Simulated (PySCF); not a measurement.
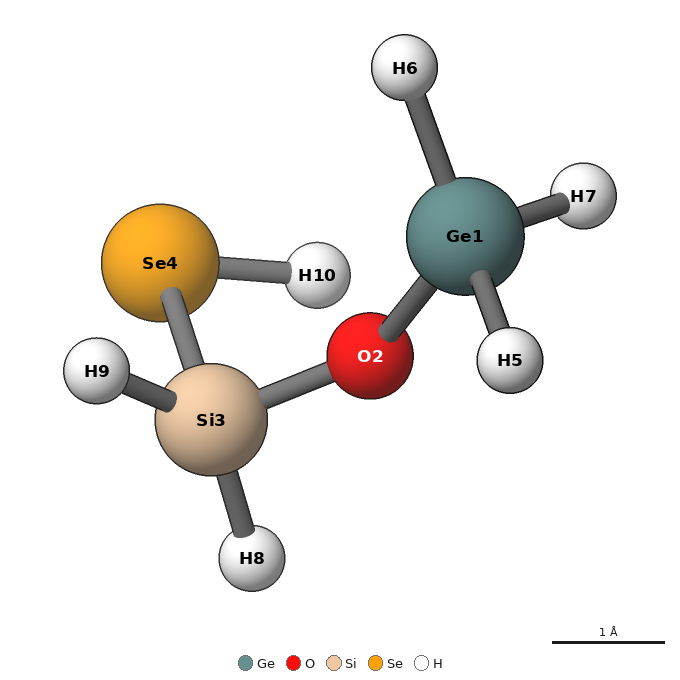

The atoms are numbered. Geometry: a frame of a GFN2-xTB molecular-dynamics simulation, not a minimum.

List the bonds and their lengths.

```csv
bond,length (Å)
Ge1–O2,1.982
Ge1–H5,1.560
Ge1–H6,1.632
Ge1–H7,1.548
O2–Si3,1.549
Si3–Se4,2.468
Si3–H8,1.485
Si3–H9,1.369
Se4–H10,1.507
```

The PBE0/pcSseg-1 NMR shielding run behind this (10 atoms in its input) took 45 s (wall time) on one thread (processor not recorded).
